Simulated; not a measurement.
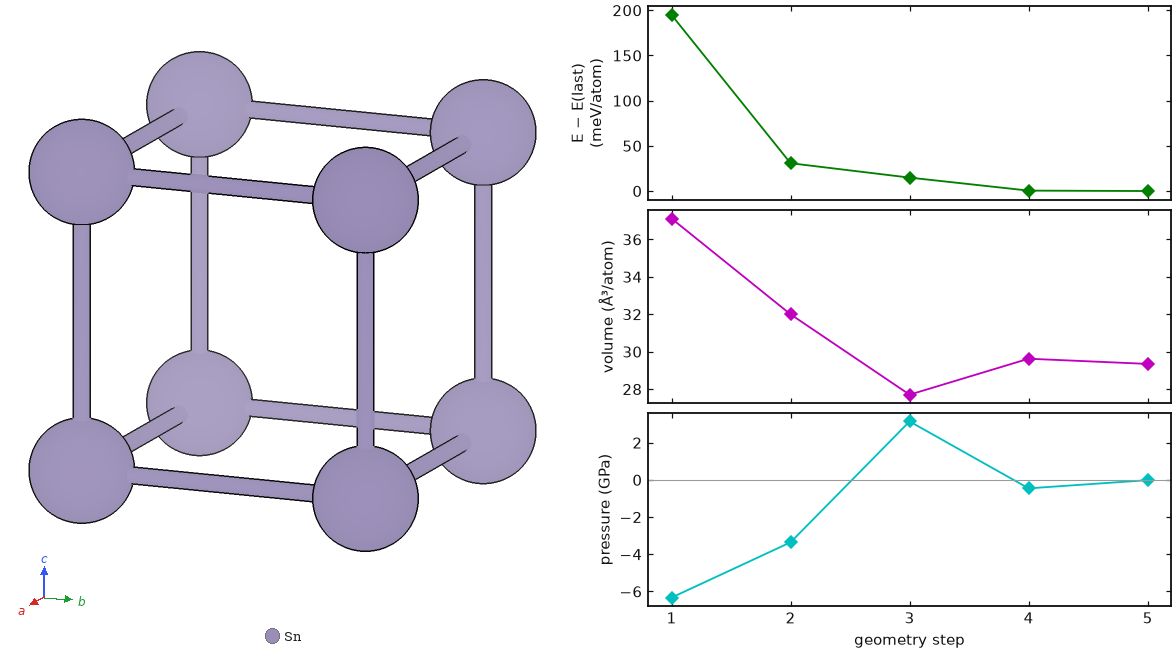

The picture comes from a calculation with the program.

Beside the plot: the structure at the start.

History of a geometry optimisation. Atoms and cell relax. A closing SCF on a freshly chosen basis isn't drawn.

```
crystal:
  lattice:
    - [3.3357285829, 0.0, 0.0]
    - [0.0, 3.3357285829, 0.0]
    - [0.0, 0.0, 3.3357285829]
  atoms:
    - { symbol: Sn, position: [0.0, 0.0, 0.0] }
basis:
  ecutwfc: 420
kpoints:
  mp_grid: { grid: [6, 6, 6] }
hamiltonian:
  xc: pbe
scf:
  occupations: { method: gaussian, width: 0.1 }
  lower_state_search: "off"
output:
  forces: true
  stress: true
  eigenvalues: true
relax:
  adjacent_minimum: "off"
  f_tol: 0.04
  max_steps: 70
  cell: { stress_tol: 0.4 }
```

> How did it end, and what did it gain?

The optimisation met its thresholds at geometry 5, counting the start as the first. The energy fell by about 190 meV/atom from the first step to the last. All forces vanish by symmetry, so only the cell moves.

> What happens to the cell?

The volume shrinks from 37.1 to 29.3 Å³ per atom (−21 %), overshooting to 27.7 at step 3, as the pressure goes from −6.3 GPa to about 0 GPa. The start was expanded.

The PBE cell relaxation behind this took 4.2 s of wall time on one thread (processor not recorded). The program was a development build.
